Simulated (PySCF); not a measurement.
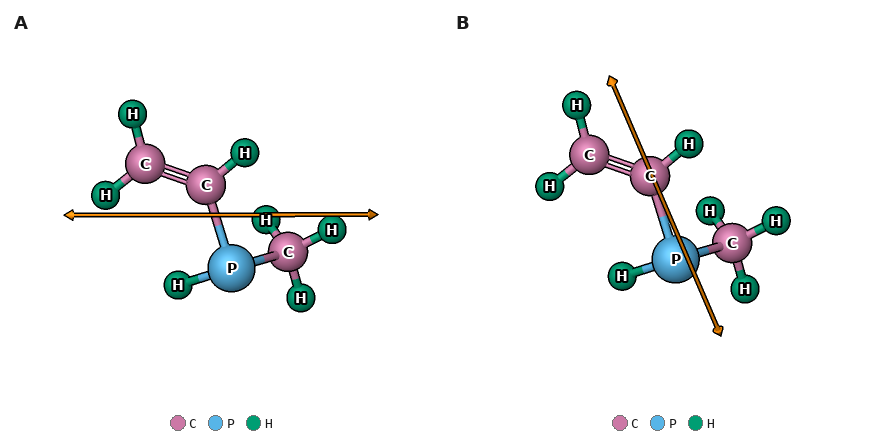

The double arrows show the directions of two transition dipoles from the ground state (lengths mean nothing). The geometry was computed by an optimisation with GFN2-xTB. No frequency run is at hand to confirm it as a minimum. Method: TDDFT CAM-B3LYP/def2-SVPD, vertical, gas phase, core orbitals frozen in the response (PySCF 2.14.0).

One belongs to singlet state 2 and one to singlet state 4. Which is which?

A: state 2, 6.30 eV (197 nm), oscillator strength 0.052, mainly HOMO → LUMO+1 (weight 0.83).
B: state 4, 7.19 eV (172 nm), oscillator strength 0.034, mainly HOMO → LUMO+4 (weight 0.51).

The geometry is semi-empirical. Around P such bond lengths and angles can be off by a tenth of an ångström or more and by several degrees, and values that hang on the shape move with them.

Cost: the TDDFT CAM-B3LYP/def2-SVPD run behind this (11 atoms in its input) needed 20 s (wall time) on one thread (processor not recorded).
